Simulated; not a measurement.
## What a change does: single-point calculation on SiH2SO

System: SiH2SO, SMILES O1[SiH2]S1.
Method of run A: RKS wB97M-V/def2-TZVPP.

The geometry: displaced from a GFN2-xTB structure. Text and figures count atoms from 1; the logs count them from 0 in places.

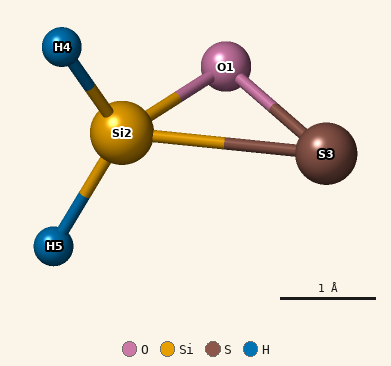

Fig. 1: The structure (ball-and-stick view, seen at a tilt; atoms are numbered from 1 in the order of the input). Bond lengths as drawn: H–Si 1.42 to 1.50 Å, O–S 1.83 Å, O–Si 1.66 Å and S–Si 2.17 Å.

**Input file, run A**
```yaml
crystal:
  periodic: [false, false, false]
  atoms:
    - {symbol: O, position_ang: [-0.047700, -0.283800, 1.298300]}
    - {symbol: Si, position_ang: [-0.205000, 0.219200, -0.277100]}
    - {symbol: S, position_ang: [1.318700, -1.147500, 0.432500]}
    - {symbol: H, position_ang: [-1.314600, -0.335700, -0.973300]}
    - {symbol: H, position_ang: [0.273400, 1.616600, -0.544600]}
basis:
  gaussian: {orbitals: def2-TZVPP}
hamiltonian: {xc: {name: wB97M-V}}
output: {forces: true}
```

Hardware: 4 CPU threads, shared host.

**Output (run A)**
```
Functional definition: wB97M-V
  parameter omega = 0.3/bohr
  parameter cx = 0.15
  parameter cx01 = 1.007
  parameter cx10 = 0.259
  parameter css00 = 0.443
  parameter css04 = -1.437
  parameter css10 = -4.535
  parameter css20 = -3.390
  parameter css43 = 4.278
  parameter cos00 = 1.000
  parameter cos10 = 1.358
  parameter cos20 = 2.924
  parameter cos21 = -8.812
  parameter cos60 = -1.390
  parameter cos61 = 9.142
  parameter b = 6.0
  parameter c = 0.01
  gx(w, u) = 1 - cx + cx01*u + cx10*w
  gss(w, u) = css00 + css04*u^4 + css10*w + css20*w^2 + css43*w^4*u^3
  gos(w, u) = cos00 + cos10*w + (cos20 + cos21*u)*w^2 + (cos60 + cos61*u)*w^6
  exchange = spin_sum(e_x_unif_sr(omega)*gx(b97_w, b97_u_x)) + cx*exact_x_sr(omega) + exact_x_lr(omega)
  correlation = spin_sum(e_c_pw_mod_same_spin*gss(b97_w, b97_u_same))
      + integral(e_c_pw_mod_opposite_spin*gos(b97_w_opposite, b97_u_opposite)) + vv10(b, c)
851 factors; their error is unknown
165 factors; integrals over basis functions are off by at most 1.1e-5 eV
mean field evaluation 1: about -20788.6152 eV, gradient 4.2e1 eV
mean field evaluation 2: about -20785.1640 eV, gradient 6.2e1 eV
mean field evaluation 4: about -20791.8072 eV, gradient 1.7e0 eV
mean field evaluation 8: about -20791.8269 eV, gradient 2.4e-2 eV
mean field -20791.82691916 eV, -764.0855460726 hartree, gradient 8.2e-5 eV, S^2 0.000000; 0 other end points of the search recorded, 0 dependent functions left out
the calculation of the forces begins
reference -20791.82695871 eV, -764.0855475260 hartree; 20, 20 occupied and 123, 123 virtual orbitals, 851 factors
Total energy: -20791.82695871 eV, -764.0855475260 hartree
Atom 0 at    -0.047700    -0.283800     1.298300 Å, force     0.345837    -0.126060    -0.493534 eV/Å
Atom 1 at    -0.205000     0.219200    -0.277100 Å, force     2.186666    -0.290980     1.421732 eV/Å
Atom 2 at     1.318700    -1.147500     0.432500 Å, force    -1.396903     1.099929    -0.254006 eV/Å
Atom 3 at    -1.314600    -0.335700    -0.973300 Å, force    -0.689279    -0.103612    -0.591972 eV/Å
Atom 4 at     0.273400     1.616600    -0.544600 Å, force    -0.446322    -0.579277    -0.082220 eV/Å
Dipole moment:    -0.238134     0.290269    -0.517888 e Å
```

The input of run B differs as follows (lines with − go, lines with + come):
```diff
-hamiltonian: {xc: {name: wB97M-V}}
+correlation: {method: ccsd_t}
```

What does this change do to the results?

The total energies belong to different methods, so their difference says nothing on which is more stable or more accurate. The largest force goes from 2.624 to 2.510 eV/Å. The dipole moment goes from 3.07 to 3.00 D.

**Output (run B)**
```
Functional definition: HF
  exchange = exact_x
  correlation = 0
840 factors; integrals over basis functions are off by at most 9.6e-4 eV
mean field evaluation 1: about -20746.5268 eV, gradient 3.3e1 eV
mean field evaluation 2: about -20746.8188 eV, gradient 3.3e1 eV
mean field evaluation 4: about -20749.1987 eV, gradient 3.5e0 eV
mean field evaluation 8: about -20749.2521 eV, gradient 2.8e-1 eV
mean field evaluation 16: about -20749.2526 eV, gradient 2.1e-6 eV
mean field evaluation 32: about -20741.7911 eV, gradient 4.1e-1 eV
mean field -20749.25263287 eV, -762.5209699094 hartree, gradient 2.0e-6 eV, S^2 0.000000; 0 other end points of the search recorded, 0 dependent functions left out
11 core orbitals not correlated: weight in the atoms' cores, before any rotation towards them, 1.000 or more for the frozen orbitals, at most 0.000 for the correlated occupied ones
reference -20749.25263287 eV, -762.5209699094 hartree; 9, 9 occupied and 123, 123 virtual orbitals, 840 factors
second order -14.37411133 eV of doubles, -0.00000000 eV of singles
cycle   1  -14.47411725 eV  change   -1.0e-1 eV  update   1.1e-1
cycle   2  -14.94772718 eV  change   -4.7e-1 eV  update   3.7e-2
cycle   3  -15.07782080 eV  change   -1.3e-1 eV  update   1.9e-2
cycle   4  -15.06506216 eV  change    1.3e-2 eV  update   5.1e-3
cycle   5  -15.06460101 eV  change    4.6e-4 eV  update   2.6e-3
cycle   6  -15.06539372 eV  change   -7.9e-4 eV  update   8.8e-4
cycle   7  -15.06493493 eV  change    4.6e-4 eV  update   3.9e-4
cycle   8  -15.06499607 eV  change   -6.1e-5 eV  update   1.4e-4
cycle   9  -15.06503783 eV  change   -4.2e-5 eV  update   6.7e-5
cycle  10  -15.06498761 eV  change    5.0e-5 eV  update   3.1e-5
cycle  11  -15.06500313 eV  change   -1.6e-5 eV  update   1.3e-5
cycle  12  -15.06500247 eV  change    6.6e-7 eV  update   5.5e-6
cycle  13  -15.06500900 eV  change   -6.5e-6 eV  update   2.1e-6
perturbative correction -0.71908973 eV, -0.0264260602 hartree
the calculation of the forces begins
Total energy: -20765.03673160 eV, -763.1010248387 hartree
Atom 0 at    -0.047700    -0.283800     1.298300 Å, force     0.014267     0.023157    -0.035110 eV/Å
Atom 1 at    -0.205000     0.219200    -0.277100 Å, force     2.181185    -0.228780     1.221754 eV/Å
Atom 2 at     1.318700    -1.147500     0.432500 Å, force    -0.975148     0.812927    -0.438098 eV/Å
Atom 3 at    -1.314600    -0.335700    -0.973300 Å, force    -0.767686    -0.105350    -0.640559 eV/Å
Atom 4 at     0.273400     1.616600    -0.544600 Å, force    -0.452617    -0.501954    -0.107988 eV/Å
Dipole moment:    -0.238693     0.288125    -0.499321 e Å
```

**The two runs side by side**

| quantity | run A | run B |
| --- | --- | --- |
| outcome | converged | converged |
| total energy (hartree) | −764.085548 | −763.101025 |
| dipole moment (D) | 3.07 | 3.00 |
| largest force (eV/Å) | 2.624 | 2.510 |
| basis functions | 143 | 143 |
| wall time (shared host) | 2.1 s | 27 s |
